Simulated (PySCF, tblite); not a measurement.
# C3H5F: bond homolysis, EPR parameters, part 3 of 4

tblite 0.8.0 and PySCF 2.14.0. Atoms count from 0. Earlier steps stand in the parts before.

## 18. Harmonic vibrations with GFN2-xTB

Job settings and geometry (Å):

```
{"job": {"kind": "ir", "xc": "GFN2-xTB", "basis": "xTB"}, "charge": 0, "multiplicity": 2}
C      1.266743    -0.023278     0.528832
C      0.286736     0.426081    -0.178905
C     -1.073062    -0.163074    -0.346811
F      0.417427     1.599456    -0.911958
H      2.267466     0.154538     0.827981
H     -1.821471     0.544488     0.007869
H     -1.153258    -1.089673     0.211793
H     -1.256996    -0.353245    -1.403309
```

What it wrote:

```text
mode    cm-1     km/mol
  1     135.3      0.39
  2     342.8      7.72
  3     377.9      7.60
  4     434.4      2.61
  5     631.6     45.63
  6     651.9     32.10
  7     792.2     65.46
  8    1006.4     21.54
  9    1028.2      8.71
 10    1074.1     77.33
 11    1380.1     11.32
 12    1450.0      6.12
 13    1456.5     13.44
 14    1740.3     39.07
 15    3015.0     10.57
 16    3025.8      8.21
 17    3072.4     11.78
 18    3259.5      1.13
ZPE 148.782  H(298)-E 164.273  G(298)-E 76.111 kJ/mol  S 295.70 J/(mol K)
```

The strongest bands and the atoms that carry them (share of the mass-weighted mode):

| cm⁻¹ | km/mol | atoms |
| --- | --- | --- |
| 632 | 45.6 | H4 83 %, C0 14 % |
| 652 | 32.1 | H4 46 %, C0 33 %, C2 11 % |
| 792 | 65.5 | F3 50 %, C1 21 %, C0 11 % |
| 1006 | 21.5 | C2 28 %, H7 16 %, C0 15 %, H5 15 % |
| 1074 | 77.3 | C1 41 %, H6 32 %, C2 21 % |
| 1456 | 13.4 | H5 42 %, H7 39 %, H6 13 % |
| 1740 | 39.1 | C1 57 %, C0 36 % |
| 3072 | 11.8 | H6 93 % |

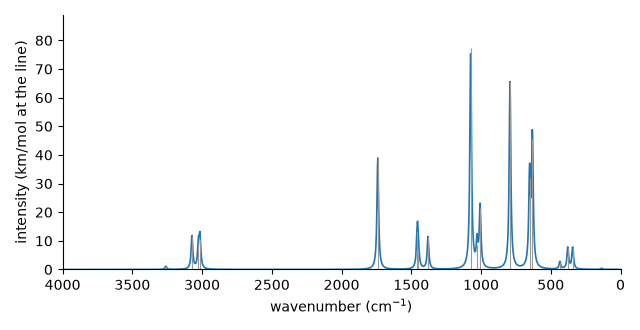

The infrared spectrum from these modes, unscaled. Lines are broadened to a width of 14 cm⁻¹ (Lorentzian).

## 19. Relaxing the molecule at PBE0-D3(BJ)/def2-SVP

This step treats C3H4F radical, labelled `[CH]=C(C)F` (the label fixes atoms and charge, not where charge and spin sit).

Settings changed since step 18:

```diff
@@ -1,2 +1,2 @@
-{"job": {"kind": "ir", "xc": "GFN2-xTB", "basis": "xTB"}, "charge": 0, "multiplicity": 2}
+{"job": {"xc": "PBE0", "basis": "def2-SVP", "d3": "d3bj", "grid": 1, "kind": "geom"}, "charge": 0, "multiplicity": 2}
 C      1.266743    -0.023278     0.528832
```

What it wrote:

```text
step   0  E = -216.05655427  max force = 0.028729
step   1  E = -216.05862693  max force = 0.011996
step   2  E = -216.05900221  max force = 0.003505
step   3  E = -216.05903628  max force = 0.000858
step   4  E = -216.05904672  max force = 0.000454
step   5  E = -216.05904994  max force = 0.000263
optimisation converged
```

It took 15 s on 1 thread of Arm Neoverse V1, shared host.

Relaxation path:

| step | energy from step 0 (eV) | largest force component (eV/Å) |
| --- | --- | --- |
| 0 | 0.0000 | 1.4773 |
| 1 | -0.0564 | 0.6169 |
| 2 | -0.0666 | 0.1802 |
| 3 | -0.0675 | 0.0441 |
| 4 | -0.0678 | 0.0233 |
| 5 | -0.0679 | 0.0135 |

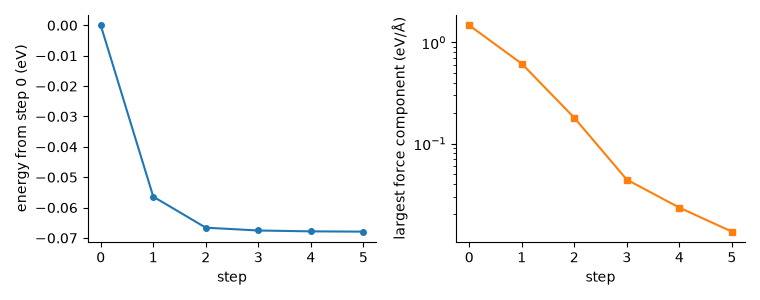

Energy and force, step by step.

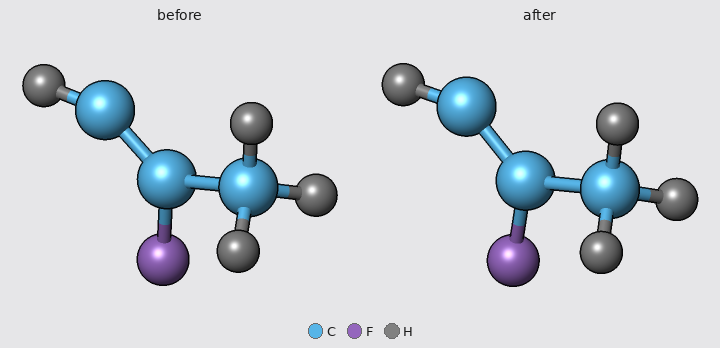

The geometry before (left) and after (right).

Distances of close pairs at the start and the end, largest changes first:

| bond | before (Å) | after (Å) | change (Å) |
| --- | --- | --- | --- |
| C1–F3 | 1.390 | 1.350 | -0.040 |
| C0–C1 | 1.290 | 1.317 | +0.027 |
| C0–H4 | 1.060 | 1.086 | +0.027 |
| C2–H7 | 1.089 | 1.102 | +0.013 |
| C2–H5 | 1.089 | 1.102 | +0.012 |
| C2–H6 | 1.085 | 1.097 | +0.012 |
| C1–C2 | 1.491 | 1.486 | -0.005 |

The final coordinates are the input of the step that follows.

| at the end point | value |
| --- | --- |
| point group (found at 0.08 Å tolerance) | Cs |
| rotational constants (GHz, main isotopes) | 10.981, 9.241, 5.182 |
| dipole moment (D) | 1.01 |
| ⟨S²⟩ | 0.765 |

## 20. Harmonic vibrations (C₃H₄F radical, [CH]=C(C)F): PBE0-D3(BJ)/def2-SVP

Job settings and geometry (Å):

```
{"job": {"xc": "PBE0", "basis": "def2-SVP", "d3": "d3bj", "grid": 2, "kind": "hessian"}, "charge": 0, "multiplicity": 2}
C      1.267095    -0.087162     0.540392
C      0.276125     0.437455    -0.150515
C     -1.067522    -0.152363    -0.385701
F      0.421120     1.640537    -0.745351
H      2.287245     0.139400     0.836618
H     -1.849421     0.532335    -0.020739
H     -1.167803    -1.117618     0.125777
H     -1.232234    -0.298519    -1.465215
```

What it wrote:

```text
coarse grid: 6824 points
cycle   1  E = -215.9877963328  dE =  3.357e-01  |g| = 3.162e-01  |ddm| = 2.023e+00
cycle   2  E = -215.9734223394  dE =  1.437e-02  |g| = 4.033e-01  |ddm| = 5.746e-01
cycle   3  E = -216.0270961500  dE = -5.367e-02  |g| = 4.816e-02  |ddm| = 3.172e-01
cycle   4  E = -216.0280760115  dE = -9.799e-04  |g| = 1.809e-02  |ddm| = 5.636e-02
cycle   5  E = -216.0283120629  dE = -2.361e-04  |g| = 6.741e-03  |ddm| = 2.392e-02
cycle   6  E = -216.0283678938  dE = -5.583e-05  |g| = 4.385e-03  |ddm| = 1.313e-02
cycle   7  E = -216.0283991005  dE = -3.121e-05  |g| = 2.463e-03  |ddm| = 8.873e-03
cycle   8  E = -216.0284217544  dE = -2.265e-05  |g| = 1.262e-03  |ddm| = 1.148e-02
cycle   9  E = -216.0284262738  dE = -4.519e-06  |g| = 3.551e-04  |ddm| = 5.538e-03
final grid: 66720 points
cycle  10  E = -216.0590820457  dE = -1.414e-05  |g| = 4.070e-03  |ddm| = 1.111e-02
cycle  11  E = -216.0590774117  dE =  4.634e-06  |g| = 5.468e-03  |ddm| = 7.593e-03
cycle  12  E = -216.0590899440  dE = -1.253e-05  |g| = 5.505e-04  |ddm| = 4.209e-03
cycle  13  E = -216.0590900877  dE = -1.437e-07  |g| = 1.157e-04  |ddm| = 5.252e-04
cycle  14  E = -216.0590901117  dE = -2.401e-08  |g| = 8.711e-05  |ddm| = 2.661e-04
cycle  15  E = -216.0590901247  dE = -1.292e-08  |g| = 5.154e-05  |ddm| = 1.945e-04
cycle  16  E = -216.0590901331  dE = -8.462e-09  |g| = 2.719e-05  |ddm| = 2.131e-04
cycle  17  E = -216.0590901352  dE = -2.066e-09  |g| = 9.690e-06  |ddm| = 1.193e-04
cycle  18  E = -216.0590901354  dE = -2.390e-10  |g| = 2.080e-06  |ddm| = 4.499e-05
cycle  19  E = -216.0590901354  dE = -1.074e-11  |g| = 5.681e-07  |ddm| = 9.402e-06
converged SCF energy = -216.0590901354

mode    cm-1
  1     198.2
  2     379.5
  3     436.2
  4     479.1
  5     654.1
  6     766.9
  7     912.4
  8    1015.1
  9    1042.8
 10    1232.1
 11    1392.8
 12    1439.1
 13    1443.0
 14    1754.5
 15    3059.9
 16    3145.1
 17    3193.6
 18    3327.8
ZPE 154.750  H(298)-E 169.351  G(298)-E 83.004 kJ/mol  S 289.61 J/(mol K)
```

Run time: 88 s. Hardware: 1 thread of Arm Neoverse V1, shared host; peak memory 1.3 GiB.

Zero-point energy 154.75 kJ/mol (xTB gave 148.78).

## 21. Single point (C₃H₄F radical, [CH]=C(C)F): M06-2X/def2-TZVP

Geometry: PBE0-D3(BJ)/def2-SVP.

Settings changed since step 20:

```diff
@@ -1,2 +1,2 @@
-{"job": {"xc": "PBE0", "basis": "def2-SVP", "d3": "d3bj", "grid": 2, "kind": "hessian"}, "charge": 0, "multiplicity": 2}
+{"job": {"kind": "sp", "xc": "M06-2X", "basis": "def2-TZVP", "grid": 3}, "charge": 0, "multiplicity": 2}
 C      1.267095    -0.087162     0.540392
```

What it wrote:

```text
coarse grid: 30728 points
cycle   1  E = -216.4099389340  dE =  4.711e-01  |g| = 3.080e-01  |ddm| = 1.492e+00
cycle   2  E = -216.4181445731  dE = -8.206e-03  |g| = 3.306e-01  |ddm| = 4.086e-01
cycle   3  E = -216.4502102083  dE = -3.207e-02  |g| = 3.983e-02  |ddm| = 1.793e-01
cycle   4  E = -216.4511688761  dE = -9.587e-04  |g| = 1.630e-02  |ddm| = 5.135e-02
cycle   5  E = -216.4514287613  dE = -2.599e-04  |g| = 7.297e-03  |ddm| = 2.176e-02
cycle   6  E = -216.4515124724  dE = -8.371e-05  |g| = 3.210e-03  |ddm| = 1.261e-02
cycle   7  E = -216.4515430819  dE = -3.061e-05  |g| = 2.102e-03  |ddm| = 8.177e-03
cycle   8  E = -216.4515524906  dE = -9.409e-06  |g| = 1.037e-03  |ddm| = 4.520e-03
final grid: 95848 points
cycle   9  E = -216.4522436423  dE = -6.973e-06  |g| = 1.876e-03  |ddm| = 9.255e-03
cycle  10  E = -216.4522438549  dE = -2.127e-07  |g| = 2.189e-03  |ddm| = 2.796e-03
cycle  11  E = -216.4522458533  dE = -1.998e-06  |g| = 3.192e-04  |ddm| = 1.532e-03
cycle  12  E = -216.4522461413  dE = -2.881e-07  |g| = 2.169e-04  |ddm| = 7.432e-04
cycle  13  E = -216.4522462707  dE = -1.294e-07  |g| = 8.299e-05  |ddm| = 5.774e-04
cycle  14  E = -216.4522463019  dE = -3.120e-08  |g| = 3.566e-05  |ddm| = 3.956e-04
cycle  15  E = -216.4522463029  dE = -1.016e-09  |g| = 1.219e-05  |ddm| = 4.865e-05
converged SCF energy = -216.4522463029
```

It took 19 s on 1 thread of Arm Neoverse V1, shared host; peak memory 0.69 GiB.

## 22. Optimising the geometry with GFN2-xTB

This step treats C3H4F radical, labelled `[CH2]C(=C)F` (the label fixes atoms and charge, not where charge and spin sit).

Job settings and geometry (Å):

```
{"job": {"kind": "relax", "xc": "GFN2-xTB", "basis": "xTB"}, "charge": 0, "multiplicity": 2}
C      1.286800    -0.147400     0.606900
C      0.283300     0.378300    -0.155700
C     -1.060300    -0.167200    -0.339600
F      0.500900     1.520000    -0.833200
H      1.110600    -1.071400     1.175300
H      2.225500     0.359500     0.669200
H     -1.225500    -1.097300     0.185500
H     -1.247800    -0.318200    -1.411300
```

What it wrote:

```text
step      E/eV     max force
  0    -355.77972    3.039
  1    -355.95189    2.002
  2    -356.10442    1.318
  3    -356.19445    0.879
  4    -356.25366    0.638
  5    -356.27558    0.645
  6    -356.30658    0.472
  7    -356.32602    0.429
  8    -356.35073    0.491
  9    -356.37708    0.453
 10    -356.40280    0.524
 11    -356.42495    0.526
 12    -356.44072    0.628
 13    -356.45279    0.271
 14    -356.45779    0.174
 15    -356.46069    0.117
 16    -356.46197    0.115
 17    -356.46439    0.109
 18    -356.46530    0.064
 19    -356.46561    0.036
 20    -356.46570    0.038
 21    -356.46582    0.032
 22    -356.46592    0.033
 23    -356.46604    0.040
 24    -356.46621    0.048
 25    -356.46642    0.046
 26    -356.46657    0.030
 27    -356.46662    0.017
 28    -356.46663    0.014
 29    -356.46665    0.009
```

Step by step:

| step | energy from step 0 (eV) | largest force (eV/Å) |
| --- | --- | --- |
| 0 | 0.0000 | 3.0391 |
| 1 | -0.1722 | 2.0022 |
| 2 | -0.3247 | 1.3184 |
| 3 | -0.4147 | 0.8790 |
| 4 | -0.4739 | 0.6384 |
| 5 | -0.4959 | 0.6454 |
| 6 | -0.5269 | 0.4724 |
| 7 | -0.5463 | 0.4294 |
| 8 | -0.5710 | 0.4909 |
| 9 | -0.5974 | 0.4525 |
| 10 | -0.6231 | 0.5237 |
| 11 | -0.6452 | 0.5258 |
| 12 | -0.6610 | 0.6282 |
| 13 | -0.6731 | 0.2707 |
| 14 | -0.6781 | 0.1739 |
| 15 | -0.6810 | 0.1170 |
| 16 | -0.6823 | 0.1146 |
| 17 | -0.6847 | 0.1095 |
| 18 | -0.6856 | 0.0636 |
| 19 | -0.6859 | 0.0362 |
| 20 | -0.6860 | 0.0383 |
| 21 | -0.6861 | 0.0320 |
| 22 | -0.6862 | 0.0326 |
| 23 | -0.6863 | 0.0400 |
| 24 | -0.6865 | 0.0480 |
| 25 | -0.6867 | 0.0462 |
| 26 | -0.6868 | 0.0301 |
| 27 | -0.6869 | 0.0175 |
| 28 | -0.6869 | 0.0140 |
| 29 | -0.6869 | 0.0094 |

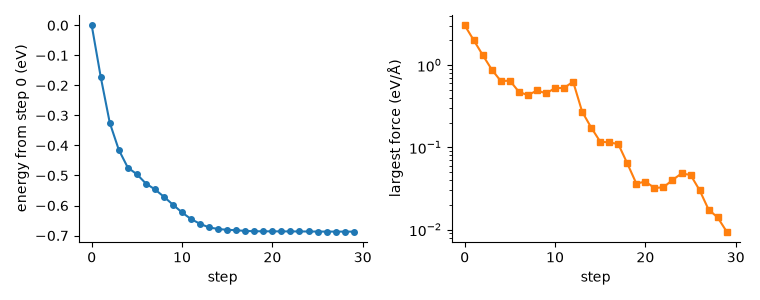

Energy and force, step by step.

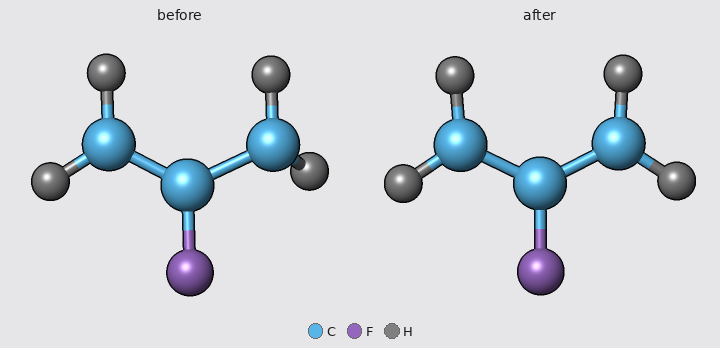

The geometry before (left) and after (right).

Close pairs (by a distance rule), those that changed most:

| bond | before (Å) | after (Å) | change (Å) |
| --- | --- | --- | --- |
| C1–C2 | 1.462 | 1.371 | -0.091 |
| C0–H4 | 1.099 | 1.072 | -0.027 |
| C2–H7 | 1.098 | 1.074 | -0.025 |
| C1–F3 | 1.345 | 1.357 | +0.012 |
| C2–H6 | 1.081 | 1.072 | -0.009 |
| C0–C1 | 1.366 | 1.371 | +0.005 |
| C0–H5 | 1.069 | 1.073 | +0.005 |

The next job starts from the end point, and lists it.

## 23. Vibrational analysis with GFN2-xTB

Job settings and geometry (Å):

```
{"job": {"kind": "ir", "xc": "GFN2-xTB", "basis": "xTB"}, "charge": 0, "multiplicity": 2}
C      1.278281    -0.117631     0.666220
C      0.313397     0.264109    -0.229978
C     -0.889625    -0.346061    -0.475404
F      0.580470     1.376497    -0.960492
H      1.138325    -0.988041     1.275815
H      2.185091     0.447255     0.767728
H     -1.167406    -1.230251     0.063019
H     -1.565021     0.050257    -1.209818
```

What it wrote:

```text
mode    cm-1     km/mol
  1     381.9      0.60
  2     445.5      4.69
  3     480.3      0.16
  4     526.3      0.00
  5     579.2      6.06
  6     733.6     88.68
  7     756.4      0.04
  8     886.0     61.47
  9     921.6      3.83
 10    1006.1      5.87
 11    1297.8     73.88
 12    1338.4      0.05
 13    1449.3     65.20
 14    1468.6     10.50
 15    3141.9      0.06
 16    3146.1      0.67
 17    3189.1      2.53
 18    3194.8     18.67
ZPE 149.193  H(298)-E 163.252  G(298)-E 80.124 kJ/mol  S 278.81 J/(mol K)
```

Which atoms move in the most intense modes:

| cm⁻¹ | km/mol | atoms |
| --- | --- | --- |
| 579 | 6.1 | C1 35 %, H6 21 %, H4 19 % |
| 734 | 88.7 | H4 20 %, H6 18 %, H5 17 %, H7 15 % |
| 886 | 61.5 | F3 48 %, C0 12 %, C2 12 % |
| 1006 | 5.9 | C2 24 %, C0 24 %, H7 22 %, H5 22 % |
| 1298 | 73.9 | C1 42 %, H6 19 %, H4 19 % |
| 1449 | 65.2 | C1 18 %, C0 18 %, C2 18 %, H5 14 % |
| 1469 | 10.5 | C1 51 %, C2 19 %, C0 19 % |
| 3195 | 18.7 | H4 34 %, H5 24 %, H6 20 %, H7 12 % |

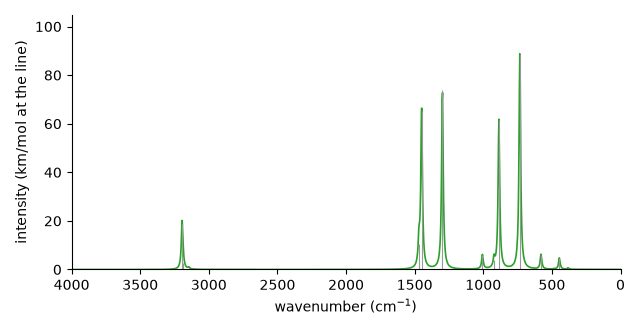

The infrared spectrum from these modes, unscaled. Lines are broadened to a width of 14 cm⁻¹ (Lorentzian).

## 24. Optimising the geometry at PBE0-D3(BJ)/def2-SVP

This step treats C3H4F radical, labelled `[CH2]C(=C)F` (the label fixes atoms and charge, not where charge and spin sit).

Settings changed since step 23:

```diff
@@ -1,2 +1,2 @@
-{"job": {"kind": "ir", "xc": "GFN2-xTB", "basis": "xTB"}, "charge": 0, "multiplicity": 2}
+{"job": {"xc": "PBE0", "basis": "def2-SVP", "d3": "d3bj", "grid": 1, "kind": "geom"}, "charge": 0, "multiplicity": 2}
 C      1.278281    -0.117631     0.666220
```

What it wrote:

```text
step   0  E = -216.09996546  max force = 0.016369
step   1  E = -216.10117648  max force = 0.001894
step   2  E = -216.10119166  max force = 0.000474
step   3  E = -216.10119597  max force = 0.000572
step   4  E = -216.10119731  max force = 0.000114
optimisation converged
```

Wall time 11 s (1 thread of Arm Neoverse V1, shared host).

Step by step:

| step | energy from step 0 (eV) | largest force component (eV/Å) |
| --- | --- | --- |
| 0 | 0.0000 | 0.8417 |
| 1 | -0.0330 | 0.0974 |
| 2 | -0.0334 | 0.0244 |
| 3 | -0.0335 | 0.0294 |
| 4 | -0.0335 | 0.0059 |

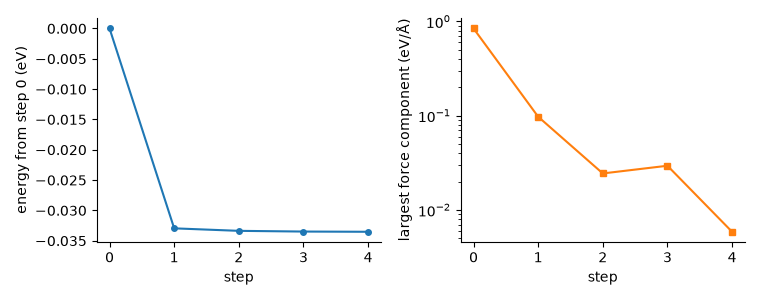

Energy and largest force along the relaxation.

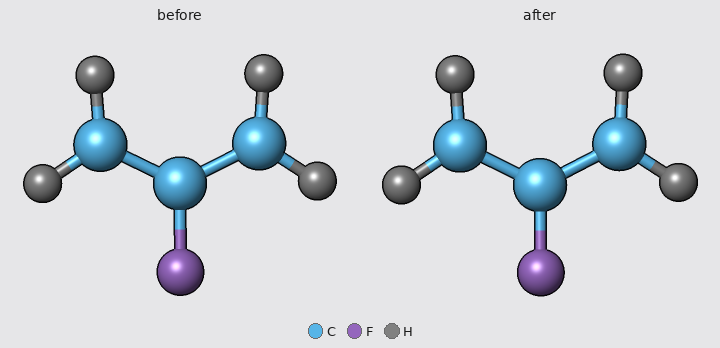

The geometry before (left) and after (right).

Close pairs (by a distance rule), those that changed most:

| bond | before (Å) | after (Å) | change (Å) |
| --- | --- | --- | --- |
| C0–H4 | 1.072 | 1.090 | +0.018 |
| C2–H6 | 1.072 | 1.090 | +0.018 |
| C0–H5 | 1.073 | 1.090 | +0.017 |
| C1–F3 | 1.357 | 1.341 | -0.017 |
| C2–H7 | 1.074 | 1.090 | +0.017 |
| C1–C2 | 1.371 | 1.382 | +0.011 |
| C0–C1 | 1.371 | 1.382 | +0.011 |

The end geometry stands in the next job.

| at the end point | value |
| --- | --- |
| point group (found at 0.08 Å tolerance) | C2v |
| rotational constants (GHz, main isotopes) | 10.458, 10.238, 5.173 |
| dipole moment (D) | 1.41 |
| ⟨S²⟩ | 0.790 |

## 25. Harmonic vibrations (C3H4F radical, [CH2]C(=C)F): PBE0-D3(BJ)/def2-SVP

Job settings and geometry (Å):

```
{"job": {"xc": "PBE0", "basis": "def2-SVP", "d3": "d3bj", "grid": 2, "kind": "hessian"}, "charge": 0, "multiplicity": 2}
C      1.283836    -0.117050     0.668175
C      0.312062     0.281547    -0.229591
C     -0.888554    -0.352567    -0.486015
F      0.559686     1.400926    -0.924351
H      1.140920    -1.017760     1.264297
H      2.197512     0.466677     0.783319
H     -1.149374    -1.265961     0.047579
H     -1.579839     0.057940    -1.222507
```

What it wrote:

```text
coarse grid: 6824 points
cycle   1  E = -216.0289330585  dE =  3.428e-01  |g| = 3.163e-01  |ddm| = 2.028e+00
cycle   2  E = -216.0162823436  dE =  1.265e-02  |g| = 3.981e-01  |ddm| = 5.833e-01
cycle   3  E = -216.0689590934  dE = -5.268e-02  |g| = 4.254e-02  |ddm| = 3.248e-01
cycle   4  E = -216.0699797959  dE = -1.021e-03  |g| = 1.696e-02  |ddm| = 5.117e-02
cycle   5  E = -216.0702859113  dE = -3.061e-04  |g| = 6.712e-03  |ddm| = 2.779e-02
cycle   6  E = -216.0703554759  dE = -6.956e-05  |g| = 4.104e-03  |ddm| = 1.686e-02
cycle   7  E = -216.0703713604  dE = -1.588e-05  |g| = 1.088e-03  |ddm| = 7.576e-03
cycle   8  E = -216.0703725137  dE = -1.153e-06  |g| = 9.353e-05  |ddm| = 2.388e-03
final grid: 66720 points
cycle   9  E = -216.1011553083  dE = -1.479e-05  |g| = 3.930e-03  |ddm| = 1.123e-02
cycle  10  E = -216.1011522693  dE =  3.039e-06  |g| = 5.066e-03  |ddm| = 7.301e-03
cycle  11  E = -216.1011625336  dE = -1.026e-05  |g| = 5.518e-04  |ddm| = 4.084e-03
cycle  12  E = -216.1011626554  dE = -1.218e-07  |g| = 3.770e-05  |ddm| = 5.373e-04
cycle  13  E = -216.1011626562  dE = -8.421e-10  |g| = 1.081e-05  |ddm| = 5.090e-05
cycle  14  E = -216.1011626563  dE = -9.135e-11  |g| = 6.773e-06  |ddm| = 1.950e-05
converged SCF energy = -216.1011626563

mode    cm-1
  1     408.4
  2     484.4
  3     495.4
  4     553.2
  5     628.6
  6     725.7
  7     760.5
  8     939.8
  9     942.4
 10    1007.0
 11    1309.2
 12    1374.2
 13    1472.6
 14    1521.8
 15    3197.4
 16    3202.6
 17    3320.5
 18    3322.2
ZPE 153.518  H(298)-E 167.235  G(298)-E 84.636 kJ/mol  S 277.04 J/(mol K)
```

It took 86 s on 1 thread of Arm Neoverse V1, shared host; peak memory 1.4 GiB.

Zero-point energy 153.52 kJ/mol (xTB gave 149.19).

## 26. Single point (C3H4F radical, [CH2]C(=C)F): M06-2X/def2-TZVP

Geometry: PBE0-D3(BJ)/def2-SVP.

Settings changed since step 25:

```diff
@@ -1,2 +1,2 @@
-{"job": {"xc": "PBE0", "basis": "def2-SVP", "d3": "d3bj", "grid": 2, "kind": "hessian"}, "charge": 0, "multiplicity": 2}
+{"job": {"kind": "sp", "xc": "M06-2X", "basis": "def2-TZVP", "grid": 3}, "charge": 0, "multiplicity": 2}
 C      1.283836    -0.117050     0.668175
```

What it wrote:

```text
coarse grid: 30728 points
cycle   1  E = -216.4489302576  dE =  4.881e-01  |g| = 3.095e-01  |ddm| = 1.485e+00
cycle   2  E = -216.4556340114  dE = -6.704e-03  |g| = 3.319e-01  |ddm| = 3.755e-01
cycle   3  E = -216.4880437734  dE = -3.241e-02  |g| = 3.435e-02  |ddm| = 1.810e-01
cycle   4  E = -216.4888290258  dE = -7.853e-04  |g| = 1.515e-02  |ddm| = 3.537e-02
cycle   5  E = -216.4890687686  dE = -2.397e-04  |g| = 7.456e-03  |ddm| = 1.984e-02
cycle   6  E = -216.4891471880  dE = -7.842e-05  |g| = 3.151e-03  |ddm| = 1.231e-02
cycle   7  E = -216.4891652757  dE = -1.809e-05  |g| = 1.343e-03  |ddm| = 7.047e-03
cycle   8  E = -216.4891673122  dE = -2.036e-06  |g| = 2.168e-04  |ddm| = 2.604e-03
final grid: 95848 points
cycle   9  E = -216.4898563542  dE = -6.818e-06  |g| = 1.173e-03  |ddm| = 9.134e-03
cycle  10  E = -216.4898564566  dE = -1.024e-07  |g| = 1.197e-03  |ddm| = 1.513e-03
cycle  11  E = -216.4898568568  dE = -4.003e-07  |g| = 1.333e-04  |ddm| = 7.275e-04
cycle  12  E = -216.4898568759  dE = -1.910e-08  |g| = 5.611e-05  |ddm| = 2.037e-04
cycle  13  E = -216.4898568806  dE = -4.698e-09  |g| = 3.129e-05  |ddm| = 7.679e-05
converged SCF energy = -216.4898568806
```

Run time: 16 s. Hardware: 1 thread of Arm Neoverse V1, shared host; peak memory 0.69 GiB.

[end of part 3 of 4]
